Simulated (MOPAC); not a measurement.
# C2H6ClO2Y (SMILES C[O][Y]([Cl])[O]C): PM6-DH+

Aim: the adiabatic ionisation energy of C2H6ClO2Y at PM6-DH+, from 2 runs. 

The calculation is run with MOPAC 23.2.5.

## (1) The system as given

C2H6ClO2Y has 12 atoms, charge 0, and is taken as a singlet. SMILES: `C[O][Y]([Cl])[O]C`. All atoms were displaced at random from a relaxed shape. The run starts from this shape.

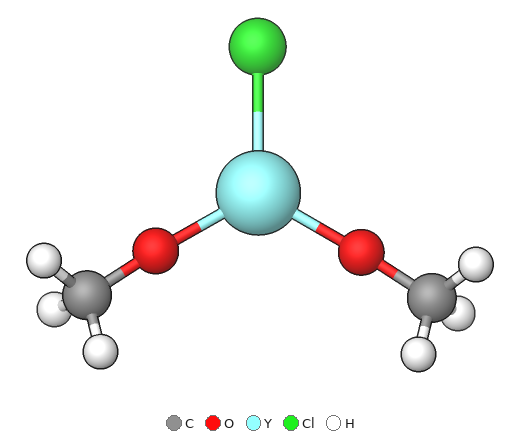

The structure, seen from a chosen angle (carbon grey, oxygen red, yttrium teal, chlorine green, hydrogen white).

## (2) A geometry optimisation at PM6-DH+

The input, job.mop:

```
MULLIK EF DISP CYCLES=300 GRADIENTS GNORM=0.01 PM6-DH+ THREADS=1 AUX(PRECISION=6)
C2H6ClO2Y, PM6-DH+

C     -2.378055 +1     1.690665 +1     0.204340 +1
O     -1.388419 +1     0.790413 +1     0.645795 +1
Y      0.052736 +1    -0.477252 +1     1.175474 +1
Cl     0.181738 +1    -1.368357 +1     3.522727 +1
O      1.412255 +1    -1.000741 +1    -0.182254 +1
C      2.320056 +1    -1.316596 +1    -1.177683 +1
H     -2.527660 +1     2.477501 +1     0.932640 +1
H     -3.324324 +1     1.177083 +1     0.049719 +1
H     -2.075563 +1     2.156496 +1    -0.753922 +1
H      2.241901 +1    -0.641204 +1    -2.026301 +1
H      3.375505 +1    -1.266537 +1    -0.789724 +1
H      2.178387 +1    -2.335659 +1    -1.552944 +1
```

Started as:

```sh
$ mopac job.mop
```

job.out:

```text
MOPAC v23.2.5
PM6-DH+ CALCULATION RESULTS

 *  PM6-DH+    - CORRECT DISPERSION AND HYDROGEN BOND TERMS USING PM6-DH+
 *  EF         - USE EF ROUTINE FOR MINIMUM SEARCH
 *  THREADS=1  - MULTI-THREADING NOT USED
 *  CYCLES=    - DO A MAXIMUM OF 300 STEPS
 *  GNORM      - EXIT WHEN GRADIENT NORM DROPS BELOW 0.010
 *  AUX        - OUTPUT AUXILIARY INFORMATION
 *  GRADIENTS  - ALL GRADIENTS TO BE PRINTED
 *  DISP       - PRINT DISPERSION AND HYDROGEN BOND ENERGIES
 *  MULLIK     - THE MULLIKEN ANALYSIS TO BE PERFORMED
MULLIK EF DISP CYCLES=300 GRADIENTS GNORM=0.01 PM6-DH+ THREADS=1 AUX(PRECISION=6)
 C2H6ClO2Y, PM6-DH+

   ATOM   CHEMICAL          X               Y               Z
  NUMBER   SYMBOL      (ANGSTROMS)     (ANGSTROMS)     (ANGSTROMS)

     1       C         -2.37805500  *   1.69066500  *   0.20434000  *
     2       O         -1.38841900  *   0.79041300  *   0.64579500  *
     3       Y          0.05273600  *  -0.47725200  *   1.17547400  *
     4      Cl          0.18173800  *  -1.36835700  *   3.52272700  *
     5       O          1.41225500  *  -1.00074100  *  -0.18225400  *
     6       C          2.32005600  *  -1.31659600  *  -1.17768300  *
     7       H         -2.52766000  *   2.47750100  *   0.93264000  *
     8       H         -3.32432400  *   1.17708300  *   0.04971900  *
     9       H         -2.07556300  *   2.15649600  *  -0.75392200  *
    10       H          2.24190100  *  -0.64120400  *  -2.02630100  *
    11       H          3.37550500  *  -1.26653700  *  -0.78972400  *
    12       H          2.17838700  *  -2.33565900  *  -1.55294400  *

          CARTESIAN COORDINATES

    NO.       ATOM           X           Y           Z

     1         C         -2.3781      1.6907      0.2043
     2         O         -1.3884      0.7904      0.6458
     3         Y          0.0527     -0.4773      1.1755
     4        Cl          0.1817     -1.3684      3.5227
     5         O          1.4123     -1.0007     -0.1823
     6         C          2.3201     -1.3166     -1.1777
     7         H         -2.5277      2.4775      0.9326
     8         H         -3.3243      1.1771      0.0497
     9         H         -2.0756      2.1565     -0.7539
    10         H          2.2419     -0.6412     -2.0263
    11         H          3.3755     -1.2665     -0.7897
    12         H          2.1784     -2.3357     -1.5529

 "Third-Generation Hydrogen-Bonding Corrections for Semiempirical QM Methods and Force Fields"

           Empirical Formula: C2 H6 O2 Y Cl  =    12 atoms

      MOLECULAR POINT GROUP   :   C1

      RHF CALCULATION, NO. OF DOUBLY OCCUPIED LEVELS = 18

          Geometry optimization using EF

          *********************************************
          *                                           *
          *                 WARNING                   *
          *                                           *
          *********************************************

          Dispersion parameters missing for Yttrium

          *********************************************
          *                                           *
          *              END OF WARNING               *
          *                                           *
          *********************************************

          DIAGONAL MATRIX USED AS START HESSIAN

 CYCLE:     1 TIME:   0.008 TIME LEFT:  2.00D  GRAD.:    42.706 HEAT: -234.6863
 CYCLE:     2 TIME:   0.008 TIME LEFT:  2.00D  GRAD.:    54.395 HEAT: -234.7928
 CYCLE:     3 TIME:   0.008 TIME LEFT:  2.00D  GRAD.:    38.341 HEAT: -235.4326
 CYCLE:     4 TIME:   0.008 TIME LEFT:  2.00D  GRAD.:    29.110 HEAT: -235.7822
 CYCLE:     5 TIME:   0.008 TIME LEFT:  2.00D  GRAD.:    21.260 HEAT: -235.9233
 CYCLE:     6 TIME:   0.008 TIME LEFT:  2.00D  GRAD.:    16.060 HEAT: -236.0502
 CYCLE:     7 TIME:   0.016 TIME LEFT:  2.00D  GRAD.:     5.749 HEAT: -236.1282
 CYCLE:     8 TIME:   0.000 TIME LEFT:  2.00D  GRAD.:     2.953 HEAT: -236.1608
 CYCLE:     9 TIME:   0.008 TIME LEFT:  2.00D  GRAD.:     4.586 HEAT: -236.1738
 CYCLE:    10 TIME:   0.008 TIME LEFT:  2.00D  GRAD.:     5.005 HEAT: -236.1788
 CYCLE:    11 TIME:   0.000 TIME LEFT:  2.00D  GRAD.:     2.833 HEAT: -236.1889
 CYCLE:    12 TIME:   0.008 TIME LEFT:  2.00D  GRAD.:     2.451 HEAT: -236.1962
 CYCLE:    13 TIME:   0.008 TIME LEFT:  2.00D  GRAD.:     2.468 HEAT: -236.2107
 CYCLE:    14 TIME:   0.008 TIME LEFT:  2.00D  GRAD.:     4.807 HEAT: -236.2722
 CYCLE:    15 TIME:   0.000 TIME LEFT:  2.00D  GRAD.:     5.812 HEAT: -236.3147
 CYCLE:    16 TIME:   0.008 TIME LEFT:  2.00D  GRAD.:     5.800 HEAT: -236.3481
 CYCLE:    17 TIME:   0.008 TIME LEFT:  2.00D  GRAD.:     4.062 HEAT: -236.3857
 CYCLE:    18 TIME:   0.008 TIME LEFT:  2.00D  GRAD.:     4.193 HEAT: -236.4335
 CYCLE:    19 TIME:   0.000 TIME LEFT:  2.00D  GRAD.:     4.483 HEAT: -236.4651
 CYCLE:    20 TIME:   0.008 TIME LEFT:  2.00D  GRAD.:     4.856 HEAT: -236.5111
 CYCLE:    21 TIME:   0.008 TIME LEFT:  2.00D  GRAD.:     5.268 HEAT: -236.5680
 CYCLE:    22 TIME:   0.000 TIME LEFT:  2.00D  GRAD.:     4.866 HEAT: -236.6219
 CYCLE:    23 TIME:   0.008 TIME LEFT:  2.00D  GRAD.:     5.330 HEAT: -236.6779
 CYCLE:    24 TIME:   0.008 TIME LEFT:  2.00D  GRAD.:     3.946 HEAT: -236.6981
 CYCLE:    25 TIME:   0.008 TIME LEFT:  2.00D  GRAD.:     2.365 HEAT: -236.7184
 CYCLE:    26 TIME:   0.000 TIME LEFT:  2.00D  GRAD.:     1.708 HEAT: -236.7291
 CYCLE:    27 TIME:   0.008 TIME LEFT:  2.00D  GRAD.:     1.566 HEAT: -236.7346
 CYCLE:    28 TIME:   0.008 TIME LEFT:  2.00D  GRAD.:     1.523 HEAT: -236.7422
 CYCLE:    29 TIME:   0.008 TIME LEFT:  2.00D  GRAD.:     1.507 HEAT: -236.7473
 CYCLE:    30 TIME:   0.000 TIME LEFT:  2.00D  GRAD.:     1.090 HEAT: -236.7521
 CYCLE:    31 TIME:   0.008 TIME LEFT:  2.00D  GRAD.:     0.570 HEAT: -236.7536
 CYCLE:    32 TIME:   0.008 TIME LEFT:  2.00D  GRAD.:     0.297 HEAT: -236.7540
 CYCLE:    33 TIME:   0.008 TIME LEFT:  2.00D  GRAD.:     0.276 HEAT: -236.7541
 CYCLE:    34 TIME:   0.000 TIME LEFT:  2.00D  GRAD.:     0.304 HEAT: -236.7543
 CYCLE:    35 TIME:   0.008 TIME LEFT:  2.00D  GRAD.:     0.330 HEAT: -236.7545
 CYCLE:    36 TIME:   0.008 TIME LEFT:  2.00D  GRAD.:     0.450 HEAT: -236.7550
 CYCLE:    37 TIME:   0.008 TIME LEFT:  2.00D  GRAD.:     0.438 HEAT: -236.7553
 CYCLE:    38 TIME:   0.000 TIME LEFT:  2.00D  GRAD.:     0.398 HEAT: -236.7560
 CYCLE:    39 TIME:   0.008 TIME LEFT:  2.00D  GRAD.:     0.286 HEAT: -236.7562
 CYCLE:    40 TIME:   0.008 TIME LEFT:  2.00D  GRAD.:     0.271 HEAT: -236.7565
 CYCLE:    41 TIME:   0.000 TIME LEFT:  2.00D  GRAD.:     0.219 HEAT: -236.7566
 CYCLE:    42 TIME:   0.008 TIME LEFT:  2.00D  GRAD.:     0.202 HEAT: -236.7568
 CYCLE:    43 TIME:   0.008 TIME LEFT:  2.00D  GRAD.:     0.158 HEAT: -236.7569
 CYCLE:    44 TIME:   0.008 TIME LEFT:  2.00D  GRAD.:     0.115 HEAT: -236.7570
 CYCLE:    45 TIME:   0.000 TIME LEFT:  2.00D  GRAD.:     0.108 HEAT: -236.7570
 CYCLE:    46 TIME:   0.008 TIME LEFT:  2.00D  GRAD.:     0.085 HEAT: -236.7571
 CYCLE:    47 TIME:   0.008 TIME LEFT:  2.00D  GRAD.:     0.070 HEAT: -236.7571
 CYCLE:    48 TIME:   0.008 TIME LEFT:  2.00D  GRAD.:     0.045 HEAT: -236.7571
 CYCLE:    49 TIME:   0.000 TIME LEFT:  2.00D  GRAD.:     0.036 HEAT: -236.7571
 CYCLE:    50 TIME:   0.008 TIME LEFT:  2.00D  GRAD.:     0.030 HEAT: -236.7571
 CYCLE:    51 TIME:   0.008 TIME LEFT:  2.00D  GRAD.:     0.020 HEAT: -236.7571
 CYCLE:    52 TIME:   0.008 TIME LEFT:  2.00D  GRAD.:     0.018 HEAT: -236.7571
 CYCLE:    53 TIME:   0.000 TIME LEFT:  2.00D  GRAD.:     0.017 HEAT: -236.7571
 CYCLE:    54 TIME:   0.008 TIME LEFT:  2.00D  GRAD.:     0.018 HEAT: -236.7571
 CYCLE:    55 TIME:   0.008 TIME LEFT:  2.00D  GRAD.:     0.034 HEAT: -236.7571
 CYCLE:    56 TIME:   0.000 TIME LEFT:  2.00D  GRAD.:     0.030 HEAT: -236.7571
 CYCLE:    57 TIME:   0.008 TIME LEFT:  2.00D  GRAD.:     0.044 HEAT: -236.7571
 CYCLE:    58 TIME:   0.008 TIME LEFT:  2.00D  GRAD.:     0.044 HEAT: -236.7571
 CYCLE:    59 TIME:   0.008 TIME LEFT:  2.00D  GRAD.:     0.050 HEAT: -236.7570
 CYCLE:    60 TIME:   0.000 TIME LEFT:  2.00D  GRAD.:     0.034 HEAT: -236.7571
 CYCLE:    61 TIME:   0.008 TIME LEFT:  2.00D  GRAD.:     0.034 HEAT: -236.7570

 HEAT OF FORMATION IS ESSENTIALLY STATIONARY

 -------------------------------------------------------------------------------
 MULLIK EF DISP CYCLES=300 GRADIENTS GNORM=0.01 PM6-DH+ THREADS=1 AUX(PRECISION=6)
 C2H6ClO2Y, PM6-DH+

     GEOMETRY OPTIMISED USING EIGENVECTOR FOLLOWING (EF).
     SCF FIELD WAS ACHIEVED

                              PM6-DH+ CALCULATION

          FINAL HEAT OF FORMATION =       -236.75701 KCAL/MOL =    -990.59135 KJ/MOL

          TOTAL ENERGY            =     -27820.16466 KCAL/MOL = ELECTRONIC ENERGY + CORE-CORE REPULSION
          ENERGY OF ATOMS         =      27583.89498 KCAL/MOL
                              SUM =       -236.26968 KCAL/MOL
          DISPERSION ENERGY       =         -0.48734 KCAL/MOL
                              SUM =       -236.75701 KCAL/MOL = FINAL HEAT OF FORMATION

          TOTAL ENERGY            =      -1206.39652 EV
          ELECTRONIC ENERGY       =      -3599.74456 EV
          CORE-CORE REPULSION     =       2393.34804 EV
          COSMO AREA              =        191.04 SQUARE ANGSTROMS
          COSMO VOLUME            =        216.95 CUBIC ANGSTROMS

          GRADIENT NORM           =          0.03401          =       0.00982 PER ATOM
          IONIZATION POTENTIAL    =          9.705642 EV
          HOMO LUMO ENERGIES (EV) =         -9.706 -0.708
          NO. OF FILLED LEVELS    =         18
          MOLECULAR WEIGHT        =        186.4271         POINT GROUP:  Cs

          MOLECULAR DIMENSIONS (Angstroms)

            Atom       Atom       Distance
            H    12    H     7     7.45328
            H     9   Cl     4     5.17789
            H     8    H    11     3.33010

          SCF CALCULATIONS        =         65

          WALL-CLOCK TIME         =      0.383 SECONDS
          COMPUTATION TIME        =      0.382 SECONDS

       FINAL  POINT  AND  DERIVATIVES

   PARAMETER     ATOM    TYPE            VALUE        GRADIENT
      1          1  C    CARTESIAN X    -2.517332     -0.001960  KCAL/ANGSTROM
      2          1  C    CARTESIAN Y     1.720601     -0.006235  KCAL/ANGSTROM
      3          1  C    CARTESIAN Z     0.419662     -0.000187  KCAL/ANGSTROM
      4          2  O    CARTESIAN X    -1.457970     -0.010558  KCAL/ANGSTROM
      5          2  O    CARTESIAN Y     0.844481     -0.008390  KCAL/ANGSTROM
      6          2  O    CARTESIAN Z     0.656632     -0.002752  KCAL/ANGSTROM
      7          3  Y    CARTESIAN X     0.049953     -0.004684  KCAL/ANGSTROM
      8          3  Y    CARTESIAN Y    -0.404182     -0.005750  KCAL/ANGSTROM
      9          3  Y    CARTESIAN Z     1.010424     -0.001542  KCAL/ANGSTROM
     10          4 Cl    CARTESIAN X     0.161324     -0.008245  KCAL/ANGSTROM
     11          4 Cl    CARTESIAN Y    -1.318206      0.013379  KCAL/ANGSTROM
     12          4 Cl    CARTESIAN Z     3.374674      0.002935  KCAL/ANGSTROM
     13          5  O    CARTESIAN X     1.483724      0.004847  KCAL/ANGSTROM
     14          5  O    CARTESIAN Y    -1.039383     -0.008680  KCAL/ANGSTROM
     15          5  O    CARTESIAN Z    -0.213899     -0.005849  KCAL/ANGSTROM
     16          6  C    CARTESIAN X     2.493465      0.005153  KCAL/ANGSTROM
     17          6  C    CARTESIAN Y    -1.489509      0.002893  KCAL/ANGSTROM
     18          6  C    CARTESIAN Z    -1.064635      0.003530  KCAL/ANGSTROM
     19          7  H    CARTESIAN X    -2.606831      0.005550  KCAL/ANGSTROM
     20          7  H    CARTESIAN Y     2.410842     -0.007872  KCAL/ANGSTROM
     21          7  H    CARTESIAN Z     1.273822     -0.001035  KCAL/ANGSTROM
     22          8  H    CARTESIAN X    -3.445116      0.001680  KCAL/ANGSTROM
     23          8  H    CARTESIAN Y     1.137000      0.005115  KCAL/ANGSTROM
     24          8  H    CARTESIAN Z     0.310845     -0.003023  KCAL/ANGSTROM
     25          9  H    CARTESIAN X    -2.314002     -0.000887  KCAL/ANGSTROM
     26          9  H    CARTESIAN Y     2.284527     -0.002205  KCAL/ANGSTROM
     27          9  H    CARTESIAN Z    -0.504200      0.006780  KCAL/ANGSTROM
     28         10  H    CARTESIAN X     2.462478      0.008870  KCAL/ANGSTROM
     29         10  H    CARTESIAN Y    -0.903535      0.003234  KCAL/ANGSTROM
     30         10  H    CARTESIAN Z    -1.996603      0.004053  KCAL/ANGSTROM
     31         11  H    CARTESIAN X     3.466266     -0.003265  KCAL/ANGSTROM
     32         11  H    CARTESIAN Y    -1.356268      0.005064  KCAL/ANGSTROM
     33         11  H    CARTESIAN Z    -0.564810     -0.001314  KCAL/ANGSTROM
     34         12  H    CARTESIAN X     2.327200      0.003500  KCAL/ANGSTROM
     35         12  H    CARTESIAN Y    -2.556490      0.009447  KCAL/ANGSTROM
     36         12  H    CARTESIAN Z    -1.282009     -0.001594  KCAL/ANGSTROM

   ATOM   CHEMICAL          X               Y               Z
  NUMBER   SYMBOL      (ANGSTROMS)     (ANGSTROMS)     (ANGSTROMS)

     1       C         -2.51733247  *   1.72060138  *   0.41966249  *
     2       O         -1.45797049  *   0.84448131  *   0.65663161  *
     3       Y          0.04995259  *  -0.40418194  *   1.01042356  *
     4      Cl          0.16132431  *  -1.31820593  *   3.37467379  *
     5       O          1.48372394  *  -1.03938341  *  -0.21389893  *
     6       C          2.49346475  *  -1.48950901  *  -1.06463532  *
     7       H         -2.60683137  *   2.41084197  *   1.27382173  *
     8       H         -3.44511621  *   1.13700005  *   0.31084480  *
     9       H         -2.31400168  *   2.28452684  *  -0.50420033  *
    10       H          2.46247825  *  -0.90353510  *  -1.99660340  *
    11       H          3.46626573  *  -1.35626788  *  -0.56481005  *
    12       H          2.32720023  *  -2.55648984  *  -1.28200860  *

                             CARTESIAN COORDINATES

   1    C       -2.517332465     1.720601381     0.419662486
   2    O       -1.457970485     0.844481308     0.656631609
   3    Y        0.049952591    -0.404181944     1.010423560
   4   Cl        0.161324306    -1.318205934     3.374673790
   5    O        1.483723945    -1.039383413    -0.213898925
   6    C        2.493464755    -1.489509010    -1.064635322
   7    H       -2.606831367     2.410841969     1.273821729
   8    H       -3.445116210     1.137000046     0.310844797
   9    H       -2.314001681     2.284526844    -0.504200327
  10    H        2.462478248    -0.903535104    -1.996603396
  11    H        3.466265731    -1.356267876    -0.564810047
  12    H        2.327200229    -2.556489837    -1.282008597

           Empirical Formula: C2 H6 O2 Y Cl  =    12 atoms

      MOLECULAR POINT GROUP   :   Cs

                  EIGENVALUES
 -28.86782 -28.13289 -25.09031 -23.81436 -23.45924 -16.14661 -15.92170 -15.48038
 -15.46778 -15.39812 -15.31195 -11.01022 -10.93834 -10.92307 -10.80968 -10.70249
 -10.05695  -9.70564  -0.70838   2.12733   2.61039   2.62708   3.36418   3.59929
   3.60968   4.16616   4.31272   5.60657   5.61156   5.63147   5.67610   5.88509
   5.91567   7.02746   7.33560  95.17136  95.22561  95.29773  95.40112  95.40873

              NET ATOMIC CHARGES AND DIPOLE CONTRIBUTIONS

  ATOM NO.   TYPE          CHARGE      No. of ELECS.   s-Pop       p-Pop       d-Pop
    1          C          -0.081292        4.0813     1.07799     3.00330
    2          O          -0.589120        6.5891     1.65929     4.92983
    3          Y           1.154583        1.8454     0.02563     0.80567     1.01412
    4         Cl          -0.519324        7.5193     1.99322     5.52577     0.00033
    5          O          -0.589113        6.5891     1.65928     4.92983
    6          C          -0.081278        4.0813     1.07798     3.00330
    7          H           0.119558        0.8804     0.88044
    8          H           0.117693        0.8823     0.88231
    9          H           0.115524        0.8845     0.88448
   10          H           0.115524        0.8845     0.88448
   11          H           0.119185        0.8808     0.88081
   12          H           0.118058        0.8819     0.88194
 DIPOLE           X         Y         Z       TOTAL
 POINT-CHG.    -0.247     2.075    -5.346     5.740
 HYBRID         0.020    -0.186     0.462     0.498
 SUM           -0.227     1.890    -4.884     5.242

          ATOMIC ORBITAL ELECTRON POPULATIONS

     Atom    s        px        py        pz      x^2-y^2     xz        z^2       yz        xy
    1  C   1.07799   0.91566   0.98035   1.10729
    2  O   1.65929   1.52206   1.60873   1.79903
    3  Y   0.02563   0.26954   0.23008   0.30604   0.19995   0.20981   0.21456   0.17886   0.21094
    4 Cl   1.99322   1.90902   1.87808   1.73868   0.00002   0.00012   0.00008   0.00008   0.00003
    5  O   1.65928   1.54877   1.75489   1.62618
    6  C   1.07798   0.93569   1.08161   0.98599
    7  H   0.88044
    8  H   0.88231
    9  H   0.88448
   10  H   0.88448
   11  H   0.88081
   12  H   0.88194

           MULLIKEN POPULATION ANALYSIS

        MULLIKEN POPULATIONS AND CHARGES

      NO.  ATOM   POPULATION      CHARGE
        1    C     4.181127     -0.181127
        2    O     6.664949     -0.664949
        3    Y     1.548632      1.451368
        4   Cl     7.673780     -0.673780
        5    O     6.664953     -0.664953
        6    C     4.181109     -0.181109
        7    H     0.845137      0.154863
        8    H     0.847486      0.152514
        9    H     0.850097      0.149903
       10    H     0.850091      0.149909
       11    H     0.845611      0.154389
       12    H     0.847028      0.152972

          Chemical-Potential Equalization

          Energy                    =                  NaN   kcal/mol
          Pot(1)                    =                  NaN   eV
          Dipole correction(1)      =                  NaN   au

 *                    *
 * JOB ENDED NORMALLY *
 *                    *

 TOTAL JOB TIME:             0.38 SECONDS

 == MOPAC DONE ==
```

Run time: 0.4 s. Hardware: 1 thread of Arm Neoverse N1, shared host.

Step by step:

| step | energy from the first frame kept (eV) | largest force (eV/Å) |
| --- | --- | --- |
| 0 | 0.0000 | 1.0977 |
| 3 | -0.0475 | 0.8325 |
| 6 | -0.0625 | 0.1153 |
| 9 | -0.0647 | 0.1392 |
| 12 | -0.0661 | 0.0650 |
| 15 | -0.0721 | 0.1193 |
| 18 | -0.0771 | 0.0995 |
| 21 | -0.0839 | 0.1022 |
| 24 | -0.0881 | 0.0523 |
| 27 | -0.0892 | 0.0349 |
| 30 | -0.0896 | 0.0104 |
| 33 | -0.0897 | 0.0068 |
| 36 | -0.0897 | 0.0106 |
| 39 | -0.0898 | 0.0084 |
| 42 | -0.0898 | 0.0032 |
| 45 | -0.0898 | 0.0019 |
| 48 | -0.0898 | 0.0010 |
| 51 | -0.0898 | 0.0004 |
| 54 | -0.0898 | 0.0007 |
| 57 | -0.0898 | 0.0009 |
| 60 | -0.0898 | 0.0007 |

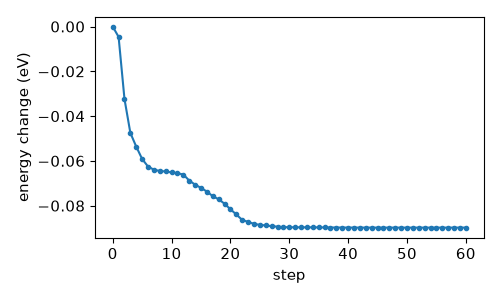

Energy along the run.

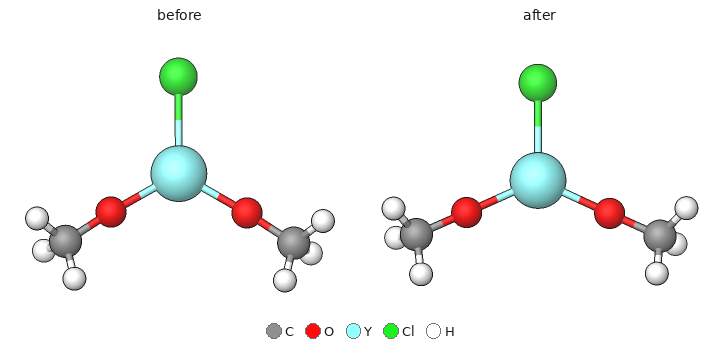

Before and after, at one scale.

After the run. Bond lengths: C1–O2 1.395 Å, O2–Y3 1.990 Å, Y3–Cl4 2.537 Å, Y3–O5 1.990 Å, O5–C6 1.395 Å, C1–H7 1.102 Å, C1–H8 1.101 Å, C1–H9 1.101 Å, C6–H10 1.101 Å, C6–H11 1.102 Å, C6–H12 1.102 Å. Some angles: C1–O2–Y3 179.5°, O2–Y3–Cl4 115.2°, O2–Y3–O5 129.6°, Cl4–Y3–O5 115.3°, Y3–O5–C6 179.6°, O2–C1–H7 108.9°, O2–C1–H8 108.9°, O2–C1–H9 108.9°, O5–C6–H10 108.9°, O5–C6–H11 108.9°.

(Continued in part 2 of 2.)
